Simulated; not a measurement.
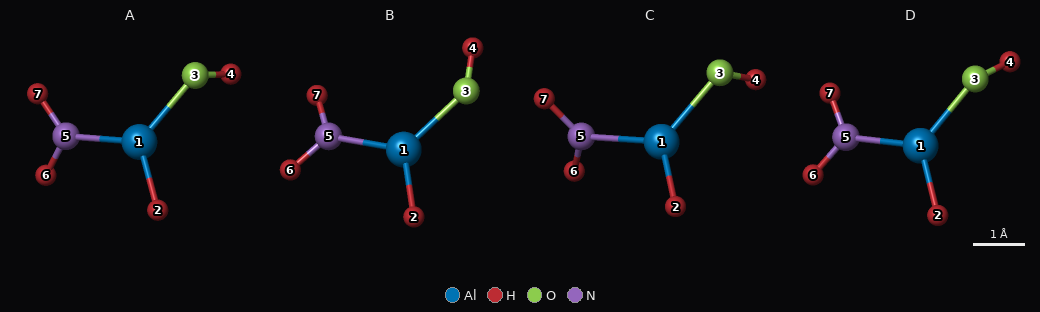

4 geometries from one relaxation of AlNH4O, in shuffled order. A ball-and-stick model, seen at a tilt.

The run prepares the start of a later molecular dynamics calculation, from a guessed geometry.

Theory: RHF/def2-SVP. (no spin polarisation; force threshold 0.02 eV/Å; at most 40 steps)

Put them in the order of the run, from the start to the converged end.

Answer. C, A, D, B. They are steps 0, 2, 4, 10, at +1.117 eV, +0.284 eV, +0.089 eV relative to the last. The atom that moves furthest after the best rigid fit is H7 (0.95 Å). By element the largest moves are H 0.95 Å, O 0.39 Å, Al 0.19 Å, N 0.15 Å. Some distances before and after: Al1–N5 1.920 → 1.768 Å, Al1–O3 1.780 → 1.688 Å, O3–H4 1.010 → 0.939 Å, N5–H6 1.060 → 1.002 Å. Among the angles between lasting bonds that change: Al1–O3–H4 109.5° → 134.8°, H6–N5–H7 120.0° → 109.5°, Al1–N5–H7 120.0° → 126.6°. Among other motions, groups turn about Al1–O3 by about 90°, Al1–N5 by about 65°. Over 10 geometry steps the energy falls by 1.117 eV. The largest force component goes from 3.1 to 0.0064 eV/Å. The run took 4.1 s on 1 thread of AMD EPYC 9R45 96-Core Processor (Zen 5), on a shared host, peak memory 0.14 GiB.

Limits of the set-up: Hartree-Fock leaves out electron correlation.
